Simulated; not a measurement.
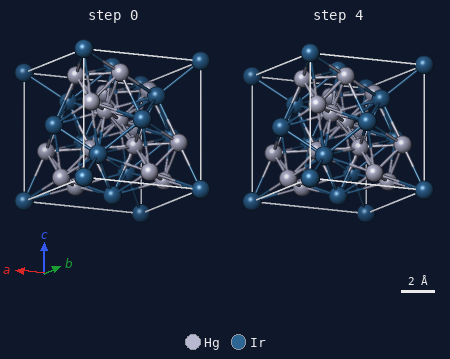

The structure of crystalline Hg$_{2}$Ir (built on the cubic Laves (C15)_227 type) (coarse preliminary run) before (left) and after (right) a relaxation, at one scale.

Style: ball-and-stick. Shown: the conventional cell (4 times the calculation's cell), from a free direction. Lengths and directions refer to the drawn axes.

Case: cubic Laves (C15) type (Fd-3m, No. 227).

The calculation used an electronic-structure code, DFT PBE, scalar-relativistic, plane waves, PAW. Settings: plane-wave cutoff 420 eV; k-point mesh 4 × 4 × 4; occupations gaussian; smearing width 0.1 eV; no spin polarisation; cell and atoms relaxed; force threshold 0.04 eV/Å; at most 70 steps.

**Describe what moved and what it gained.**

The energy falls by 37.7 meV per atom in 2 accepted moves (4 points after the start). All forces vanish by symmetry, so only the cell relaxes. Pressure: −6.91 GPa at the start and 0.00 GPa at the end. The line search rejected the trial step at point 1 of the run. At 1 point the geometry stayed and the basis and grid were re-selected for the new cell (energy shift of 0.7 meV per atom at most each time). No atom moves by more than 0.005 Å relative to the cell. The drawn cell changes as follows: a = b = c 8.005 → 7.800 Å (−2.6 %); the volume changes by −7.5 %. Some distances before and after: Ir–Ir 3.466 → 3.378 Å, Hg–Ir 3.319 → 3.234 Å, Hg–Hg 2.830 → 2.758 Å. The space group stays Fd-3m (No. 227). The run took 24 s on 1 thread of Arm Neoverse V1 (shared host), peak memory 0.41 GiB.
